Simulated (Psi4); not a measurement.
# BH2Cl (SMILES [H]B([H])Cl): BLYP/cc-pVTZ

Aim: the vertical singlet–triplet gap of BH2Cl at BLYP/cc-pVTZ, from 2 runs. 

Program for the calculation: Psi4 1.11.

## Step 1: The system as given

The species is BH2Cl (4 atoms), meant as a singlet with charge 0. As SMILES, `[H]B([H])Cl`. The shape is that of a GFN2-xTB optimisation.

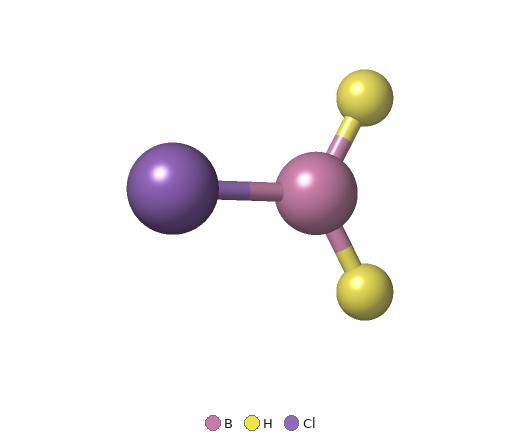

Viewed from a chosen angle; boron pink, hydrogen yellow, chlorine purple.

## Step 2: Energy and forces at BLYP/cc-pVTZ

File job.json:

```json
{
  "schema_name": "qcschema_input",
  "schema_version": 1,
  "molecule": {
    "schema_name": "qcschema_molecule",
    "schema_version": 2,
    "symbols": ["B", "H", "H", "Cl"],
    "geometry": [0.13097692, 0.21622246, -0.00077479, 2.34343047, 0.13364143, 0.02936634, -0.96778544, 2.13839519, -0.03581031, -1.50664084, -2.48827798, 0.00723765],
    "molecular_charge": 0,
    "molecular_multiplicity": 1,
    "fix_symmetry": "c1"
  },
  "driver": "gradient",
  "model": {
    "method": "blyp",
    "basis": "cc-pVTZ"
  },
  "keywords": {
    "reference": "rks",
    "puream": true,
    "e_convergence": 1e-09,
    "d_convergence": 1e-08,
    "scf_type": "pk",
    "dft_radial_points": 99,
    "dft_spherical_points": 590,
    "scf_properties": ["DIPOLE", "MULLIKEN_CHARGES", "QUADRUPOLE"]
  }
}
```

Run with:

```bash
$ psi4 --qcschema job.json -n 1 --memory 1600MB
```

stdout:

```text
[...]
  Running in c1 symmetry.
[...]
  Nuclear repulsion =   38.958045599719050
[...]
  Multiplicity = 1
[...]
  Nalpha       = 12
  Nbeta        = 12
[...]
    Number of basis functions: 92
[...]
   @RKS iter   1:  -486.09036337112531   -9.32025e-02   5.79427e-03 ADIIS/DIIS
[...]
   @RKS iter  10:  -486.27011161535336   -9.09495e-13   1.28130e-09 DIIS
[...]
    Orbital Energies [Eh]
    ---------------------
    Doubly Occupied:
       1A   -100.777474     2A     -9.196176     3A     -7.025124
       4A     -7.022815     5A     -7.018479     6A     -6.573015
       7A     -0.783092     8A     -0.466542     9A     -0.362867
      10A     -0.360110    11A     -0.326623    12A     -0.260098
[...]
  @RKS Final Energy:  -486.27011161535336
   => Energetics <=
    Nuclear Repulsion Energy =             38.9580455997190498
    One-Electron Energy =                -746.5646328887899017
    Two-Electron Energy =                 254.3671097624194886
    DFT Exchange-Correlation Energy =     -33.0306340887019871
    Empirical Dispersion Energy =           0.0000000000000000
    VV10 Nonlocal Energy =                  0.0000000000000000
    Total Energy =                       -486.2701116153533576
[...]
 Multipole Moments:
 ------------------------------------------------------------------------------------
     Multipole            Electronic (a.u.)      Nuclear  (a.u.)        Total (a.u.)
 ------------------------------------------------------------------------------------
 L = 1.  Multiply by 2.5417464519 to convert [e a0] to [Debye]
 Dipole X            :         -1.3177122            1.3494151            0.0317029
 Dipole Y            :         -2.1764216            2.2287107            0.0522891
 Dipole Z            :          0.0061128           -0.0063272           -0.0002144
 Magnitude           :                                                    0.0611496
 L = 2.  Multiply by 1.3450342976 to convert [e a0^2] to [Debye ang]
 Quadrupole XX       :        -37.2507262           22.0073573          -15.2433689
 Quadrupole XY       :        -23.7170687           23.9727524            0.2556837
[...]
  Mulliken Charges: (a.u.)
   Center  Symbol    Alpha    Beta     Spin     Total
       1     B     2.51245  2.51245  0.00000 -0.02489
       2     H     0.48785  0.48785  0.00000  0.02430
       3     H     0.48787  0.48787  0.00000  0.02427
       4    CL     8.51184  8.51184  0.00000 -0.02368
   Total alpha = 12.00000, Total beta = 12.00000, Total charge =  0.00000
[...]
  -Total Gradient:
     Atom            X                  Y                   Z
    ------   -----------------  -----------------  -----------------
       1       -0.017111530828    -0.028321254491     0.000064982821
       2       -0.009689547327     0.000429035341    -0.000124579650
       3        0.004852654589    -0.008358709649     0.000161484722
       4        0.021948771642     0.036251504355    -0.000101887294
[...]
```

The result, in JSON:

```text
{
 "driver": "gradient",
 "model": {
  "method": "blyp",
  "basis": "cc-pVTZ"
 },
 "success": true,
 "return_result": [-0.01711153082768497, -0.028321254490527248, 6.498282072768308e-05, -0.009689547326560466, 0.00042903534100328065, -0.00012457964996133745, 0.00485265458890255, -0.008358709649193219, 0.0001614847223375339, 0.021948771642026188, 0.03625150435474642, -0.000101887293761871],
 "properties": {
  "calcinfo_nbasis": 92,
  "calcinfo_nmo": 92,
  "calcinfo_nalpha": 12,
  "calcinfo_nbeta": 12,
  "calcinfo_natom": 4,
  "nuclear_repulsion_energy": 38.95804559971905,
  "return_energy": -486.27011161535336,
  "return_gradient": [-0.01711153082768497, -0.028321254490527248, 6.498282072768308e-05, -0.009689547326560466, 0.00042903534100328065, -0.00012457964996133745, 0.00485265458890255, -0.008358709649193219, 0.0001614847223375339, 0.021948771642026188, 0.03625150435474642, -0.000101887293761871],
  "scf_one_electron_energy": -746.5646328887899,
  "scf_two_electron_energy": 254.3671097624195,
  "scf_xc_energy": -33.03063408870199,
  "scf_dipole_moment": [0.03170288036813318, 0.05228911728455943, -0.00021444193514382707],
  "scf_total_energy": -486.27011161535336,
  "scf_total_gradient": [-0.01711153082768497, -0.028321254490527248, 6.498282072768308e-05, -0.009689547326560466, 0.00042903534100328065, -0.00012457964996133745, 0.00485265458890255, -0.008358709649193219, 0.0001614847223375339, 0.021948771642026188, 0.03625150435474642, -0.000101887293761871],
  "scf_iterations": 10
 }
}
```

Run time: 26 s. Hardware: 1 thread of Intel Xeon Platinum 8259CL at 2.50GHz (Skylake/Cascade Lake), shared host; peak memory 1.1 GiB.

## Step 3: The triplet at the same level

job.json: that of step 2 with these lines changed.

```diff
@@ -9,4 +9,6 @@
     "molecular_charge": 0,
-    "molecular_multiplicity": 1,
-    "fix_symmetry": "c1"
+    "molecular_multiplicity": 3,
+    "fix_symmetry": "c1",
+    "fix_com": true,
+    "fix_orientation": true
   },
@@ -18,3 +20,3 @@
   "keywords": {
-    "reference": "rks",
+    "reference": "uks",
     "puream": true,
@@ -25,3 +27,4 @@
     "dft_spherical_points": 590,
-    "scf_properties": ["DIPOLE", "MULLIKEN_CHARGES", "QUADRUPOLE"]
+    "maxiter": 200,
+    "scf_properties": ["MULLIKEN_CHARGES", "QUADRUPOLE", "MAYER_INDICES"]
   }
```

Run with:

```bash
$ psi4 --qcschema job.json -n 1 --memory 1600MB
```

stdout:

```text
[...]
  Running in c1 symmetry.
[...]
  Nuclear repulsion =   38.958045599719050
[...]
  Multiplicity = 3
[...]
  Nalpha       = 13
  Nbeta        = 11
[...]
    Number of basis functions: 92
[...]
   @UKS iter   1:  -485.73002943595355    2.67131e-01   8.07532e-03 ADIIS/DIIS
[...]
   @UKS iter  12:  -486.10830439289310   -2.78533e-11   3.78124e-09 DIIS
[...]
   @S^2 Observed:                2.003150159E+00
[...]
    Orbital Energies [Eh]
    ---------------------
    Alpha Occupied:
       1A   -100.824012     2A     -9.239381     3A     -7.071752
       4A     -7.065857     5A     -7.061416     6A     -6.534218
       7A     -0.815826     8A     -0.491172     9A     -0.400768
      10A     -0.382667    11A     -0.346924    12A     -0.309242
      13A     -0.107896
    Alpha Virtual:
      14A      0.043824    15A      0.071171    16A      0.115888
      17A      0.134332    18A      0.136129    19A      0.142943
      20A      0.153218    21A      0.236683    22A      0.250674
      23A      0.266378    24A      0.304940    25A      0.331244
[...]
  @UKS Final Energy:  -486.10830439289310
   => Energetics <=
    Nuclear Repulsion Energy =             38.9580455997190498
    One-Electron Energy =                -745.9021059087683625
    Two-Electron Energy =                 253.8084400011325954
    DFT Exchange-Correlation Energy =     -32.9726840849763576
    Empirical Dispersion Energy =           0.0000000000000000
    VV10 Nonlocal Energy =                  0.0000000000000000
    Total Energy =                       -486.1083043928931033
[...]
 Multipole Moments:
 ------------------------------------------------------------------------------------
     Multipole            Electronic (a.u.)      Nuclear  (a.u.)        Total (a.u.)
 ------------------------------------------------------------------------------------
 L = 1.  Multiply by 2.5417464519 to convert [e a0] to [Debye]
 Dipole X            :         23.4179672          -23.5823646           -0.1643974
 Dipole Y            :         38.6761534          -38.9475767           -0.2714234
 Dipole Z            :         -0.1117903            0.1127221            0.0009318
 Magnitude           :                                                    0.3173295
 L = 2.  Multiply by 1.3450342976 to convert [e a0^2] to [Debye ang]
 Quadrupole XX       :        -58.8563014           45.1034823          -13.7528190
 Quadrupole XY       :        -62.0744369           62.1172733            0.0428363
[...]
  Mulliken Charges: (a.u.)
   Center  Symbol    Alpha    Beta     Spin     Total
       1     B     3.20707  2.16229  1.04479 -0.36936
       2     H     0.54943  0.34519  0.20423  0.10538
       3     H     0.54946  0.34517  0.20429  0.10537
       4    CL     8.69404  8.14735  0.54669  0.15862
   Total alpha = 13.00000, Total beta = 11.00000, Total charge =  0.00000
  Mayer Bond Indices:
  Total Bond Index:
  Irrep: 1 Size: 4 x 4
[...]
  -Total Gradient:
     Atom            X                  Y                   Z
    ------   -----------------  -----------------  -----------------
       1       -0.004053511706    -0.006736879403     0.000036073631
       2       -0.024632245724    -0.007112623242    -0.000252133094
       3        0.005102360241    -0.025095775941     0.000332943029
       4        0.023583701133     0.038945781202    -0.000116882604
[...]
```

The result, in JSON:

```text
{
 "driver": "gradient",
 "model": {
  "method": "blyp",
  "basis": "cc-pVTZ"
 },
 "success": true,
 "return_result": [-0.004053511705983927, -0.00673687940266797, 3.607363139698029e-05, -0.024632245724469537, -0.0071126232421083735, -0.00025213309407107415, 0.005102360241283646, -0.025095775940911974, 0.00033294302900398805, 0.0235837011330437, 0.03894578120222647, -0.00011688260375246925],
 "properties": {
  "calcinfo_nbasis": 92,
  "calcinfo_nmo": 92,
  "calcinfo_nalpha": 13,
  "calcinfo_nbeta": 11,
  "calcinfo_natom": 4,
  "nuclear_repulsion_energy": 38.95804559971905,
  "return_energy": -486.1083043928931,
  "return_gradient": [-0.004053511705983927, -0.00673687940266797, 3.607363139698029e-05, -0.024632245724469537, -0.0071126232421083735, -0.00025213309407107415, 0.005102360241283646, -0.025095775940911974, 0.00033294302900398805, 0.0235837011330437, 0.03894578120222647, -0.00011688260375246925],
  "scf_one_electron_energy": -745.9021059087684,
  "scf_two_electron_energy": 253.8084400011326,
  "scf_xc_energy": -32.97268408497636,
  "scf_dipole_moment": [-0.164397422070941, -0.27142337258145943, 0.0009318157829928397],
  "scf_total_energy": -486.1083043928931,
  "scf_total_gradient": [-0.004053511705983927, -0.00673687940266797, 3.607363139698029e-05, -0.024632245724469537, -0.0071126232421083735, -0.00025213309407107415, 0.005102360241283646, -0.025095775940911974, 0.00033294302900398805, 0.0235837011330437, 0.03894578120222647, -0.00011688260375246925],
  "scf_iterations": 12
 }
}
```

It took 33 s on 1 thread of Intel Xeon Platinum 8259CL at 2.50GHz (Skylake/Cascade Lake), shared host; peak memory 1.1 GiB.

## Step 4: Results

Level: BLYP/cc-pVTZ.

```
                                        quantity          value
                           singlet: total energy  -486.27011 Eh
                          singlet: dipole moment         0.16 D
                            singlet: HOMO energy       -7.08 eV
                            singlet: LUMO energy       -2.51 eV
                          singlet: HOMO–LUMO gap        4.57 eV
               singlet: largest force on an atom     2.179 eV/Å
                           triplet: total energy  -486.10830 Eh
                          triplet: dipole moment         0.81 D
     triplet: HOMO energy (highest over α and β)       -2.94 eV
                                   triplet: ⟨S²⟩          2.003
               triplet: largest force on an atom     2.341 eV/Å
vertical energy of the triplet above the singlet       4.403 eV
```

**Reading.** At this shape the triplet lies 4.40 eV (425 kJ/mol) above the singlet. The largest force (singlet) is 2.18 eV/Å: the shape isn't a stationary point for this species at this level. Mulliken charges (triplet) run from -0.37 on B1 to +0.16 on Cl4; they depend strongly on the basis.
